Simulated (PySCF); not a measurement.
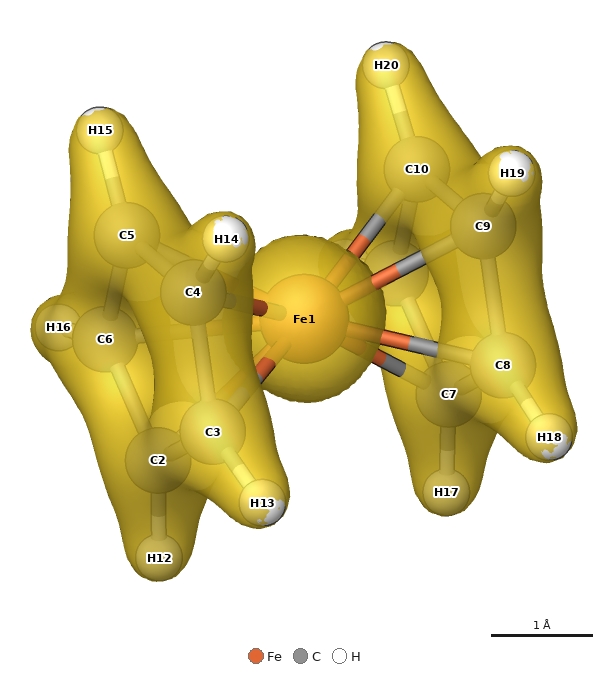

Figure. C10H10Fe (ferrocene). Isosurface of the total electron density at 1 e/Å³ (yellow), seen at a tilt.

Geometry: PBE0-D3(BJ)/def2-SVP.

These are results of DFT single point, gas phase, functional PBE in PySCF, not measurements.

Input

```
{"job": {"kind": "sp", "xc": "PBE", "basis": "ma-def2-SVP", "d3": "d3bj", "grid": 2}, "charge": 0, "multiplicity": 1}
Fe     0.000321     0.001711     0.000374
C      1.211434    -0.000304     1.638148
C      0.376095     1.155187     1.635854
C     -0.980919     0.717968     1.634323
C     -0.984428    -0.707779     1.635260
C      0.370408    -1.151654     1.637345
C      1.212814     0.001082    -1.637397
C      0.374985     1.154611    -1.636754
C     -0.980939     0.714428    -1.636074
C     -0.981281    -0.711200    -1.635850
C      0.374426    -1.152037    -1.636375
H      2.300191    -0.003008     1.619510
H      0.715138     2.189793     1.615236
H     -1.860150     1.359983     1.611914
H     -1.866789    -1.345515     1.613711
H      0.704361    -2.187940     1.618152
H      2.301558     0.000811    -1.617774
H      0.711723     2.189982    -1.616711
H     -1.861608     1.354517    -1.614996
H     -1.862252    -1.350867    -1.614579
H      0.710647    -2.187569    -1.616088
```

Launched as:

```sh
OMP_NUM_THREADS=1 python redox_run.py task.json out
```

### How is the density connected at this value?

At this value the surface falls into three separate pieces. It bridges the sampled C–C (1.43 Å) and C–H (1.09 Å) contacts, where the density stays above the isovalue. It is pinched off along the sampled C–Fe (2.04 Å) contacts. On the grid the lowest density along these lines, outside the cores, is 1.9 e/Å³ (C–C, 1.43 Å), 0.59 e/Å³ (C–Fe, 2.04 Å) and 1.8 e/Å³ (C–H, 1.09 Å).

The PySCF run behind this (21 atoms in its input) took 90 s of wall time on one thread of Intel Xeon 6975P-C, with a peak memory of 0.71 GiB. The host was shared with other jobs.
